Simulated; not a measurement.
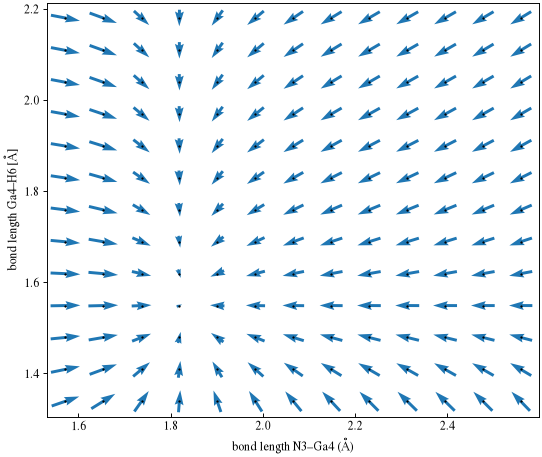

CH₂GaNO, SMILES O=C=[N][GaH2]. 
- First axis: bond length N3–Ga4. Second axis: bond length Ga4–H6.
- Nothing is relaxed (all other coordinates rigid).
- Grid: 13 × 13 points.
- Points are written as (first, second).
- Level of theory: RKS PBE0-D4/def2-SVP.

In the figure: dots at the grid points, arrows along the force (downhill), their lengths compressed.

Q: The arrows alone are given. Where is the energy lowest?

A: The arrows converge at about (1.828 Å, 1.557 Å) (read from the interpolated surface).

The energy map of the same scan:

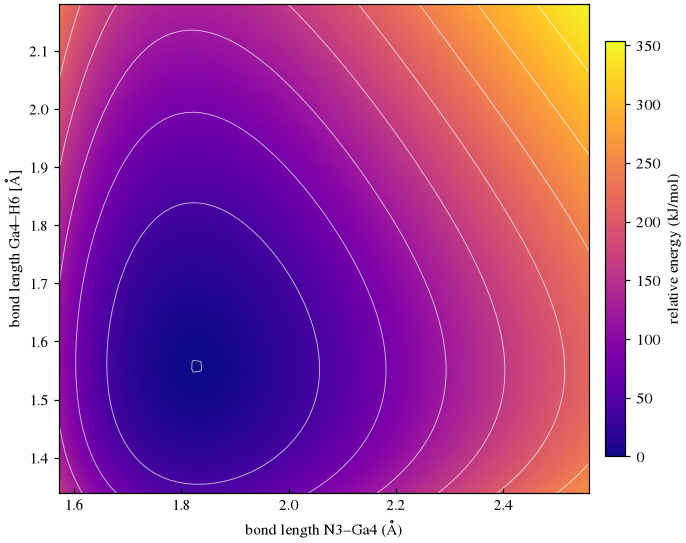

Energies are in kJ/mol, from the lowest grid point; between grid points the surface is interpolated.

Run time: the run behind this (6 atoms in its input) took 8.4 min on one thread of Arm Neoverse V2. The host was shared with other jobs. The program was a development build.
